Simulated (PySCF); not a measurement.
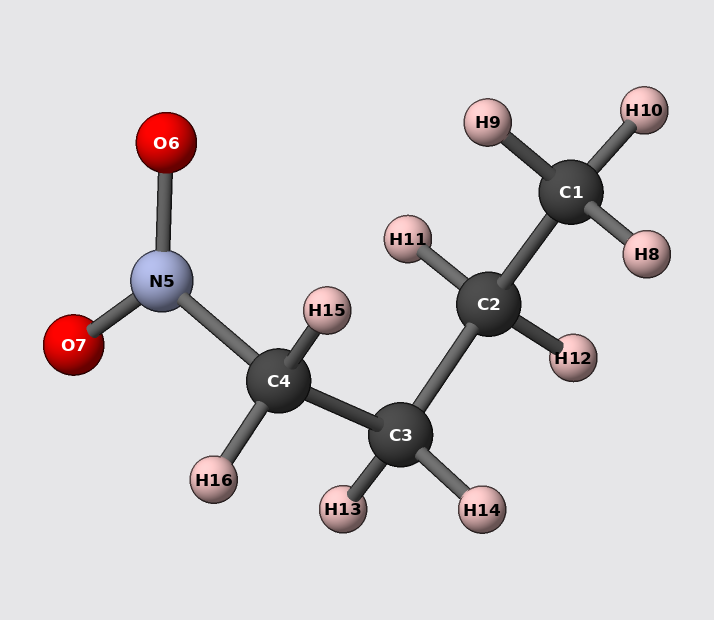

The questions are on isotropic NMR shieldings of the O atoms. The computed structure is the end point of a PBE0-D3(BJ)/def2-SVP optimisation. No frequency run is at hand to confirm it as a minimum. Level of theory: GIAO PBE0/def2-SVP NMR shielding, non-relativistic, gas phase (PySCF 2.14.0).

Give the isotropic NMR shieldings of the O atoms atom by atom.

```tsv
atom	σ (ppm)
O6	−302.6
O7	−274.1
```

The PBE0/def2-SVP NMR shielding run behind this (16 atoms in its input) took 22 s (wall time) on one thread of Arm Neoverse N1, with a peak memory of 0.78 GiB. The host was shared with other jobs.
